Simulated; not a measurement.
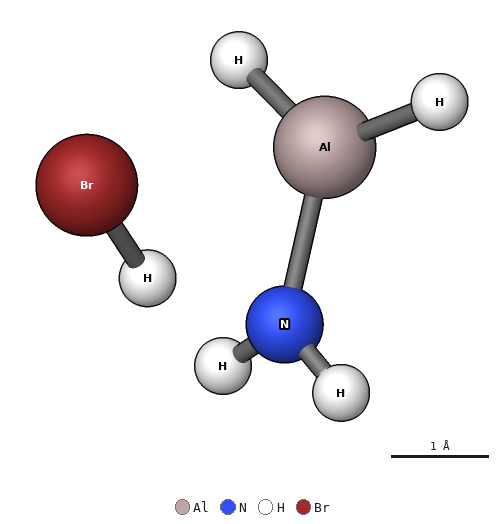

**Figure 1.** The structure as given in the input (ball-and-stick view, seen at a tilt). Sticks mark near contacts. Bond lengths as drawn: Al–H 1.57 to 1.58 Å, Al–N 1.88 Å, Br–H 1.51 Å and H–N 1.01 to 1.02 Å.

AlNH5Br: geometry relaxation

The run: geometry relaxation of AlNH5Br. Method and program: RKS B3LYP-D4/def2-SVPD.

It belongs to a series of runs on one base structure; here: end point A relaxed.

Output:
```
The last accepted step is kept in [file] (removed where the run ends without a failure and the disk answers)
Engine: dft, aarch64-unknown-linux-gnu
Functional definition: B3LYP
  parameter a0 = 0.2
  parameter ax = 0.72
  parameter ac = 0.81
  exchange = (1 - a0 - ax)*slater_x + ax*b88_x + a0*exact_x
  correlation = (1 - ac)*vwn_rpa_c + ac*lyp_c
1277 factors; integrals over basis functions are off by at most 2.2e-4 eV
mean field evaluation 1: about -78198.7783 eV, gradient 5.7e1 eV
mean field evaluation 2: about -78176.2332 eV, gradient 1.0e2 eV
mean field evaluation 4: about -78205.5368 eV, gradient 5.2e0 eV
mean field evaluation 8: about -78205.6078 eV, gradient 4.7e-2 eV
mean field -78205.60779096 eV, -2874.0030766529 hartree, gradient 2.1e-5 eV, S^2 0.000000; 0 other end points of the search recorded, 0 dependent functions left out
the calculation of the forces begins
reference -78205.60808619 eV, -2874.0030875024 hartree; 30, 30 occupied and 95, 95 virtual orbitals, 1277 factors
relax step   1: F+E_penalty+E_count = -78205.81038738 eV  Δ(F+E_penalty+E_count) = +0.000e0 eV  max|allowed force component| = 1.293e0 eV/Å  Δτ_max = 0.0000 Å  (25 SCF iters, accepted)
these checks for a lower state are left out or cut short: starts, cluster_reference, orbital_swaps, neighbouring_geometries, increment
1277 factors; integrals over basis functions are off by at most 2.3e-4 eV
mean field evaluation 16: about -78205.6102 eV, gradient 9.0e0 eV
mean field -78205.70694285 eV, -2874.0067204176 hartree, gradient 6.6e-6 eV, S^2 0.000000; 0 other end points of the search recorded, 0 dependent functions left out
[... from here on the field's lines of each further geometry are left out, up to the last ...]
relax step   2: F+E_penalty+E_count = -78205.92552926 eV  Δ(F+E_penalty+E_count) = -1.151e-1 eV  max|allowed force component| = 3.947e-1 eV/Å  Δτ_max = 0.1944 Å  (29 SCF iters, accepted)
relax step   3: F+E_penalty+E_count = -78205.94327657 eV  Δ(F+E_penalty+E_count) = -1.775e-2 eV  max|allowed force component| = 4.522e-1 eV/Å  Δτ_max = 0.1039 Å  (27 SCF iters, accepted)
relax step   4: F+E_penalty+E_count = -78205.96001459 eV  Δ(F+E_penalty+E_count) = -1.674e-2 eV  max|allowed force component| = 4.072e-1 eV/Å  Δτ_max = 0.0976 Å  (28 SCF iters, accepted)
relax step   5: F+E_penalty+E_count = -78206.04075230 eV  Δ(F+E_penalty+E_count) = -8.074e-2 eV  max|allowed force component| = 1.023e0 eV/Å  Δτ_max = 0.1951 Å  (30 SCF iters, accepted)
relax step   6: F+E_penalty+E_count = -78206.35566386 eV  Δ(F+E_penalty+E_count) = -3.149e-1 eV  max|allowed force component| = 1.550e0 eV/Å  Δτ_max = 0.1501 Å  (29 SCF iters, accepted)
relax step   7: F+E_penalty+E_count = -78206.86451965 eV  Δ(F+E_penalty+E_count) = -5.089e-1 eV  max|allowed force component| = 2.703e0 eV/Å  Δτ_max = 0.1948 Å  (28 SCF iters, accepted)
relax step   8: F+E_penalty+E_count = -78207.35613418 eV  Δ(F+E_penalty+E_count) = -4.916e-1 eV  max|allowed force component| = 9.440e-1 eV/Å  Δτ_max = 0.1950 Å  (28 SCF iters, accepted)
relax step   9: F+E_penalty+E_count = -78207.56966323 eV  Δ(F+E_penalty+E_count) = -2.135e-1 eV  max|allowed force component| = 7.485e-1 eV/Å  Δτ_max = 0.2000 Å  (27 SCF iters, accepted)
relax step  10: F+E_penalty+E_count = -78207.61345719 eV  Δ(F+E_penalty+E_count) = -4.379e-2 eV  max|allowed force component| = 1.496e0 eV/Å  Δτ_max = 0.1955 Å  (26 SCF iters, accepted)
relax step  11: F+E_penalty+E_count = -78207.71005430 eV  Δ(F+E_penalty+E_count) = -9.660e-2 eV  max|allowed force component| = 1.727e-1 eV/Å  Δτ_max = 0.2000 Å  (28 SCF iters, accepted)
relax step  12: F+E_penalty+E_count = -78207.70221869 eV  Δ(F+E_penalty+E_count) = +7.836e-3 eV  max|allowed force component| = 2.126e-1 eV/Å  Δτ_max = 0.0841 Å  (25 SCF iters, rejected (line search))
relax step  13: F+E_penalty+E_count = -78207.71747522 eV  Δ(F+E_penalty+E_count) = -7.421e-3 eV  max|allowed force component| = 3.047e-2 eV/Å  Δτ_max = 0.0405 Å  (25 SCF iters, accepted)
the calculation of the forces begins
reference -78207.48932318 eV, -2874.0722216867 hartree; 30, 30 occupied and 95, 95 virtual orbitals, 1277 factors
relax step  14: F+E_penalty+E_count = -78207.71759887 eV  Δ(F+E_penalty+E_count) = -1.237e-4 eV  max|allowed force component| = 2.069e-2 eV/Å  Δτ_max = 0.0068 Å  (22 SCF iters, accepted)
```

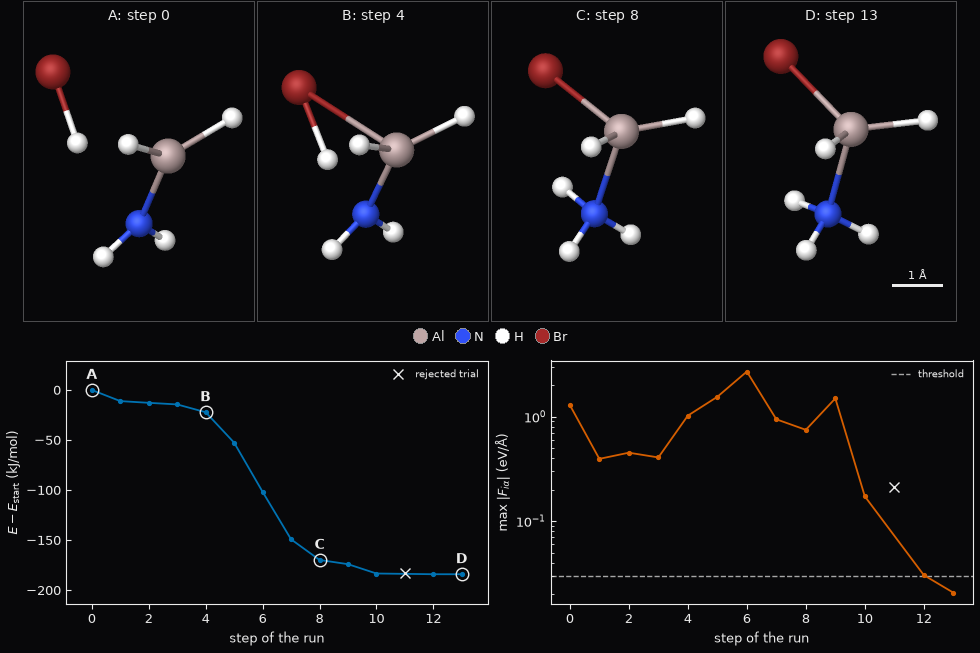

**Figure 2.** Frames of the relaxation (ball-and-stick view, seen at a tilt) above the curves, on which the letters mark them (the first geometry is step 0 here and step 1 in the log).

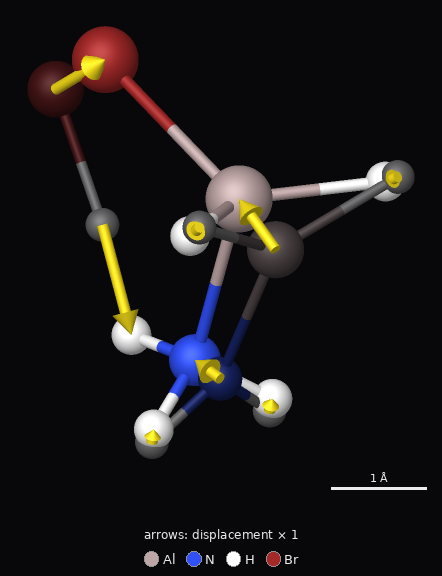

**Figure 3.** Start (faint) and end (solid) with the displacements as yellow arrows, at true length (ball-and-stick view, seen at a tilt). The two geometries are laid on each other by the best rigid fit. H8 moves most after the best rigid fit: 1.20 Å. By element the largest moves are H 1.20 Å, Br 0.95 Å, Al 0.73 Å, N 0.41 Å. Among the contacts that change: Br7–H8 1.512 → 2.984 Å, Al1–Br7 3.610 → 2.344 Å, N2–H8 2.251 → 1.023 Å, Al1–N2 1.877 → 2.073 Å. New bonds form: Al1–Br7 (3.61 → 2.34 Å), N2–H8 (2.25 → 1.02 Å). Bonds break: Br7–H8 (1.51 → 2.98 Å). Among the angles that change: N2–Al1–H5 118.2° → 102.0°, N2–Al1–H6 114.7° → 101.9°, Al1–N2–H3 124.6° → 112.7°. Over 13 geometry steps the energy falls by 184.0 kJ/mol. The largest force component goes from 1.3 to 0.021 eV/Å. The line search rejected the trial step at point 11 (counted from 0) and went back. (Atoms are counted from 1 in the order of the input.)

```
1277 factors; integrals over basis functions are off by at most 7.5e-4 eV
mean field -78207.48904502 eV, -2874.0722114644 hartree, gradient 2.2e-5 eV, S^2 0.000000; 1 other end points of the search recorded, 0 dependent functions left out
the calculation of the forces begins
reference -78207.48932318 eV, -2874.0722216867 hartree; 30, 30 occupied and 95, 95 virtual orbitals, 1277 factors
Total energy: -78207.71787704 eV, -2874.0806208860 hartree
Atom 0 at    -0.071372     0.534388     0.090445 Å, force    -0.001511     0.001173     0.006043 eV/Å
Atom 1 at    -0.028340     0.183088     2.133216 Å, force     0.000774    -0.002051     0.006773 eV/Å
Atom 2 at    -0.776955    -0.438537     2.442400 Å, force     0.001468     0.000050    -0.002293 eV/Å
Atom 3 at     0.858473    -0.215433     2.444977 Å, force    -0.001357     0.001462    -0.001928 eV/Å
Atom 4 at     1.374437     0.066152    -0.354207 Å, force     0.020692    -0.005721    -0.004443 eV/Å
Atom 5 at    -1.375149    -0.249475    -0.349245 Å, force    -0.018420    -0.009189    -0.004401 eV/Å
Atom 6 at    -0.337963     2.859575     0.224201 Å, force    -0.000942     0.012366     0.003065 eV/Å
Atom 7 at    -0.150931     1.078943     2.610912 Å, force    -0.000703     0.001909    -0.002816 eV/Å
Dipole moment:     0.077119    -0.656995     1.064098 e Å
```

Trajectory as extended XYZ (Å, eV, eV/Å), 13 of the 14 frames kept, from step=1 to step=14:
```
8
Properties=species:S:1:pos:R:3:forces:R:3 step=1 energy=-78205.81039
Al    0.0325   -0.1858    0.1636   -0.1338   0.0014   1.2854
N     0.0091   -0.2068    2.0406    0.0621   0.2806  -1.2926
H    -0.7990   -0.4496    2.6050    0.0131  -0.0054  -0.0669
H     0.8538   -0.2541    2.5986    0.0288   0.0006   0.0593
H     1.4219   -0.0301   -0.5619    0.0031  -0.0112   0.0501
H    -1.3759   -0.3646   -0.5132   -0.0074  -0.0082  -0.0567
Br   -0.3883    3.2887    1.0480    0.0966  -0.9688   0.6103
H    -0.2620    2.0210    1.8620   -0.0625   0.7110  -0.5890
8
Properties=species:S:1:pos:R:3:forces:R:3 step=2 energy=-78205.92553
Al    0.0114   -0.1309    0.1862   -0.0310   0.0761   0.3947
N     0.0013   -0.0875    2.0259   -0.0062   0.0127  -0.3790
H    -0.7957   -0.3907    2.5795    0.0285   0.0350  -0.0282
H     0.8504   -0.1838    2.5753   -0.0140   0.0258   0.0089
H     1.4125   -0.0049   -0.5223   -0.0013  -0.0214   0.0110
H    -1.3836   -0.3371   -0.5150    0.0059  -0.0214  -0.0062
Br   -0.3648    3.0974    1.0733   -0.0277   0.2104  -0.1047
H    -0.2392    1.8563    1.8400    0.0458  -0.3172   0.1036
8
Properties=species:S:1:pos:R:3:forces:R:3 step=3 energy=-78205.94328
Al    0.0030   -0.0899    0.1943   -0.0029   0.0033  -0.0649
N    -0.0020   -0.0595    2.0186    0.0064   0.0513   0.0341
H    -0.8006   -0.3518    2.5742    0.0094   0.0016   0.0059
H     0.8459   -0.1408    2.5724   -0.0186  -0.0094   0.0040
H     1.4084    0.0088   -0.5102   -0.0036  -0.0034   0.0107
H    -1.3853   -0.3269   -0.5114    0.0062  -0.0029   0.0120
Br   -0.3581    3.0227    1.0838   -0.0482   0.4117  -0.2244
H    -0.2190    1.7562    1.8211    0.0514  -0.4522   0.2226
8
Properties=species:S:1:pos:R:3:forces:R:3 step=4 energy=-78205.96002
Al   -0.0006   -0.0632    0.1953    0.0008   0.0219  -0.3843
N    -0.0034   -0.0293    2.0138   -0.0186   0.0921   0.3208
H    -0.8052   -0.3085    2.5714   -0.0028  -0.0284   0.0140
H     0.8423   -0.1147    2.5699    0.0099  -0.0247   0.0123
H     1.4087    0.0201   -0.5020   -0.0053  -0.0120   0.0111
H    -1.3876   -0.3174   -0.5064    0.0106  -0.0072   0.0190
Br   -0.3583    2.9710    1.0930   -0.0449   0.3654  -0.2204
H    -0.2037    1.6608    1.8077    0.0503  -0.4072   0.2275
8
Properties=species:S:1:pos:R:3:forces:R:3 step=5 energy=-78206.04075
Al   -0.0102    0.0121    0.1854   -0.0156   0.1830  -0.9444
N    -0.0111    0.0497    2.0108    0.1042   0.1510   1.0232
H    -0.8145   -0.2405    2.5668    0.0673  -0.0286  -0.0571
H     0.8384   -0.0640    2.5690   -0.1828  -0.0230  -0.1503
H     1.4114    0.0315   -0.4909   -0.0163  -0.0275   0.0280
H    -1.3925   -0.3037   -0.4991    0.0226  -0.0231   0.0381
Br   -0.3571    2.8653    1.0956   -0.0762   0.6310  -0.5585
H    -0.1721    1.4683    1.8052    0.0968  -0.8628   0.6212
8
Properties=species:S:1:pos:R:3:forces:R:3 step=6 energy=-78206.35566
Al   -0.0244    0.1263    0.1759   -0.0577   0.5313  -1.3105
N    -0.0131    0.0959    2.0278   -0.3197   0.6472   0.8516
H    -0.8075   -0.2278    2.5698   -0.1531  -0.1194   0.0366
H     0.8269   -0.0539    2.5652    0.4191  -0.1213   0.1795
H     1.4100    0.0540   -0.4721   -0.0229  -0.0564   0.0441
H    -1.3967   -0.2779   -0.4843    0.0343  -0.0568   0.0590
Br   -0.3486    2.7717    0.9985   -0.0942   0.7254  -0.9640
H    -0.1544    1.3304    1.8619    0.1943  -1.5499   1.1038
8
Properties=species:S:1:pos:R:3:forces:R:3 step=7 energy=-78206.86452
Al   -0.0410    0.2555    0.1389   -0.0746   0.7658  -1.2843
N    -0.0211    0.1684    2.0523    0.1951  -2.7031   1.2542
H    -0.8099   -0.2276    2.5685    0.0211   0.0491  -0.1620
H     0.8313   -0.0547    2.5673    0.0404   0.0550  -0.1353
H     1.4081    0.0374   -0.4715   -0.1357  -0.0081   0.1254
H    -1.3920   -0.2963   -0.4844    0.1255   0.0145   0.1410
Br   -0.3474    2.7684    0.9043   -0.0468   0.2964  -1.1620
H    -0.1358    1.1676    1.9673   -0.1250   1.5304   1.2230
8
Properties=species:S:1:pos:R:3:forces:R:3 step=9 energy=-78207.56966
Al   -0.0565    0.4154    0.0321   -0.0708   0.6332   0.7485
N    -0.0230    0.1684    2.1132    0.0352  -0.3787  -0.1682
H    -0.7877   -0.3636    2.5289   -0.0579   0.0620  -0.0390
H     0.8461   -0.1615    2.5355    0.0077   0.1128  -0.0626
H     1.3936    0.0807   -0.4069    0.3180  -0.1782  -0.2160
H    -1.3932   -0.2407   -0.4058   -0.2607  -0.2523  -0.2051
Br   -0.3350    2.7522    0.5337   -0.0117   0.1255  -0.4127
H    -0.1521    1.1678    2.3118    0.0403  -0.1242   0.3551
8
Properties=species:S:1:pos:R:3:forces:R:3 step=10 energy=-78207.61346
Al   -0.0715    0.5378    0.0408    0.1280  -1.1462   0.1789
N    -0.0273    0.1948    2.1517   -0.1699  -1.4960  -0.6035
H    -0.7873   -0.3942    2.5179    0.1757   0.2850  -0.1906
H     0.8412   -0.1985    2.5107    0.1275   0.0754  -0.0341
H     1.3775    0.0621   -0.4351   -0.1307   0.0919   0.0727
H    -1.3676   -0.2701   -0.4317    0.1138   0.1317   0.0752
Br   -0.3356    2.7648    0.3871   -0.1283   1.0515  -0.0840
H    -0.1372    1.1218    2.5012   -0.1159   1.0065   0.5854
8
Properties=species:S:1:pos:R:3:forces:R:3 step=11 energy=-78207.71005
Al   -0.0705    0.5397    0.1020   -0.0118   0.0327  -0.1495
N    -0.0273    0.1877    2.1459    0.0000  -0.1727  -0.0928
H    -0.7766   -0.4344    2.4540   -0.0369   0.0518  -0.0198
H     0.8521   -0.2267    2.4587    0.0354   0.0626  -0.0145
H     1.3599    0.0521   -0.3846    0.0182   0.0620   0.0903
H    -1.3541   -0.2615   -0.3797   -0.0263   0.0525   0.0917
Br   -0.3472    2.8798    0.2239    0.0244  -0.1707   0.0274
H    -0.1441    1.0820    2.6226   -0.0031   0.0817   0.0671
8
Properties=species:S:1:pos:R:3:forces:R:3 step=12 energy=-78207.70222 accepted=F
Al   -0.0737    0.5593    0.0736    0.0159  -0.1232   0.2126
N    -0.0281    0.1848    2.1091   -0.0118   0.0213   0.1146
H    -0.7792   -0.4352    2.4147   -0.0207   0.0129  -0.0214
H     0.8541   -0.2245    2.4185    0.0266   0.0170  -0.0173
H     1.3746    0.0457   -0.3052    0.0406   0.0796  -0.1396
H    -1.3662   -0.2754   -0.2976   -0.0605   0.0695  -0.1430
Br   -0.3447    2.8873    0.2359    0.0099  -0.0912  -0.0562
H    -0.1445    1.0768    2.5937    0.0000   0.0141   0.0503
8
Properties=species:S:1:pos:R:3:forces:R:3 step=13 energy=-78207.71747
Al   -0.0710    0.5334    0.0893    0.0019  -0.0091  -0.0020
N    -0.0279    0.1828    2.1340   -0.0029   0.0211   0.0051
H    -0.7802   -0.4347    2.4423    0.0078  -0.0094   0.0001
H     0.8574   -0.2191    2.4458   -0.0046  -0.0107  -0.0027
H     1.3804    0.0694   -0.3550   -0.0305   0.0009   0.0085
H    -1.3793   -0.2505   -0.3499    0.0289   0.0075   0.0080
Br   -0.3408    2.8593    0.2219    0.0003   0.0021   0.0031
H    -0.1464    1.0782    2.6144   -0.0009  -0.0024  -0.0201
8
Properties=species:S:1:pos:R:3:forces:R:3 step=14 energy=-78207.71760
Al   -0.0714    0.5344    0.0904   -0.0015   0.0012   0.0060
N    -0.0283    0.1831    2.1332    0.0008  -0.0021   0.0068
H    -0.7770   -0.4385    2.4424    0.0015   0.0001  -0.0023
H     0.8585   -0.2154    2.4450   -0.0014   0.0015  -0.0019
H     1.3744    0.0662   -0.3542    0.0207  -0.0057  -0.0044
H    -1.3751   -0.2495   -0.3492   -0.0184  -0.0092  -0.0044
Br   -0.3380    2.8596    0.2242   -0.0009   0.0124   0.0031
H    -0.1509    1.0789    2.6109   -0.0007   0.0019  -0.0028
```

The run was set up as follows.

Input file:
```yaml
crystal:
  periodic: [false, false, false]
  atoms:
    - { symbol: Al, position_ang: [0.032522, -0.185829, 0.163594] }
    - { symbol: "N", position_ang: [0.009105, -0.206788, 2.040569] }
    - { symbol: H, position_ang: [-0.798986, -0.449563, 2.604954] }
    - { symbol: H, position_ang: [0.853845, -0.254116, 2.598646] }
    - { symbol: H, position_ang: [1.421943, -0.030089, -0.561887] }
    - { symbol: H, position_ang: [-1.375938, -0.364555, -0.513156] }
    - { symbol: Br, position_ang: [-0.388332, 3.288666, 1.048024] }
    - { symbol: H, position_ang: [-0.261959, 2.020975, 1.861956] }
basis:
  gaussian: { orbitals: def2-SVPD }
hamiltonian:
  xc: b3lyp
  dispersion: d4
relax:
  f_tol: 0.03
  max_steps: 50
```

Run as:
```bash
dft run input.yaml --threads 4 --pin off --max-ram 5120MiB --backend cpu --events-out ev --progress --plain --runs-dir out
```

Results in brief:

- outcome: converged
- total energy: −78207.7179 eV
- mean-field energy: −78207.4893 eV
- largest force (length of the vector) at the end: 0.022 eV/Å
- hardware: 4 threads of Arm Neoverse V2, 24 GiB of memory available, shared host
- wall time: 26 s (CPU time 95 s)
- peak memory: 0.31 GiB
